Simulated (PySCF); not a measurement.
C4H13BO (SMILES [BH3-][O+](C)CCC)

```xyz
19

B    -2.0573    1.3577   -0.0293
O    -1.0078    0.2055    0.5380
C    -1.5929   -1.0817    0.4867
C     0.2465    0.2798   -0.1314
C     1.3565   -0.4836    0.5903
C     2.7186   -0.1289    0.0053
H    -2.2458    1.0993   -1.1777
H    -3.0173    1.2339    0.6552
H    -1.4834    2.3814    0.1432
H    -1.7275   -1.4143   -0.5477
H    -0.9772   -1.8004    1.0317
H    -2.5681   -1.0046    0.9614
H     0.1413   -0.0717   -1.1669
H     0.4926    1.3429   -0.1554
H     1.2045   -1.5616    0.5030
H     1.3308   -0.2203    1.6499
H     2.9195    0.9335    0.1159
H     2.7545   -0.3751   -1.0533
H     3.5028   -0.6826    0.5147
```

Geometry: GFN2-xTB.

These are results of PBE0/def2-SVPD, SCF density, gas phase in PySCF 2.14.0, not measurements.

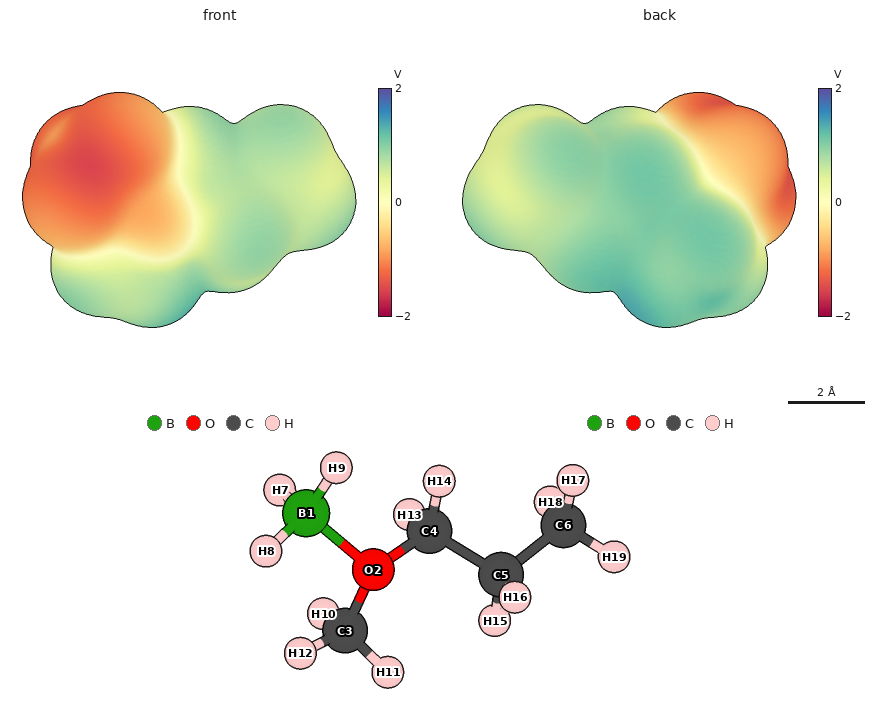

Figure 1. The electrostatic potential painted on the density surface at 0.002 e/bohr³, seen from the front and from behind; the colour scale runs from red (negative) to blue (positive). The bare structure is drawn below in the same view.

Q: Where is the surface potential most negative and most positive?

A: The most negative region (about −1.5 V) lies over H8, the most positive (about +1.3 V) over H11.

Q: What dipole moment does the calculation give?

A: Its dipole moment is 4.95 D.

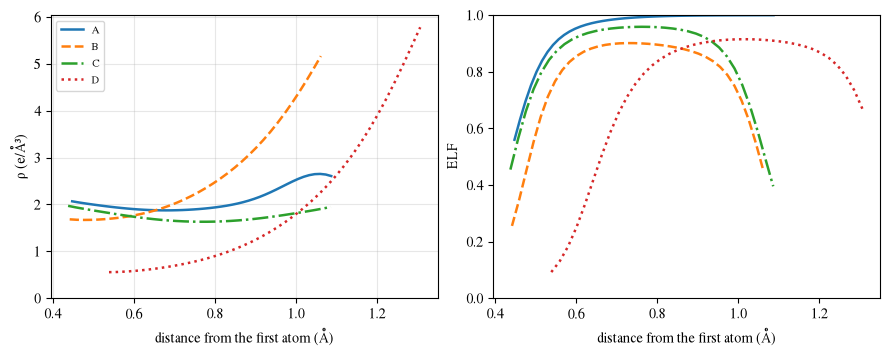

Figure 2. Total electron density and ELF along straight lines between neighbouring atoms. The curves leave out the atomic cores.

Q: Which curve belongs to which contact (B–O, C–C, C–H and C–O)? The first atom named is at distance zero.

A: Curve A: C–H (1.09 Å): the density is about 1.9 e/Å³ at the midpoint; the ELF climbs to about 1 towards the hydrogen, as it does in any bond to H; a covalent bond by its length. Curve B: C–O (1.41 Å): ρ is about 2 e/Å³ halfway, with its minimum of 1.7 e/Å³ about 0.5 Å from C; the ELF peaks at about 0.90 between the atoms (a shared but strongly polarised pair). Curve C: C–C (1.52 Å): ρ is about 1.6 e/Å³ halfway; the ELF peaks at about 0.95 between the atoms, as expected for a covalent bond. Curve D: B–O (1.66 Å): ρ at the midpoint is about 0.98 e/Å³; the ELF peaks at about 0.90 between the atoms, as expected for a shared but strongly polarised pair.

Cost: the TDDFT PBE0/def2-SVPD run behind this (19 atoms in its input) needed 34 s of wall time on one thread of AMD EPYC 7B13, with a peak memory of 0.87 GiB. The host was shared with other jobs, which can slow a run.
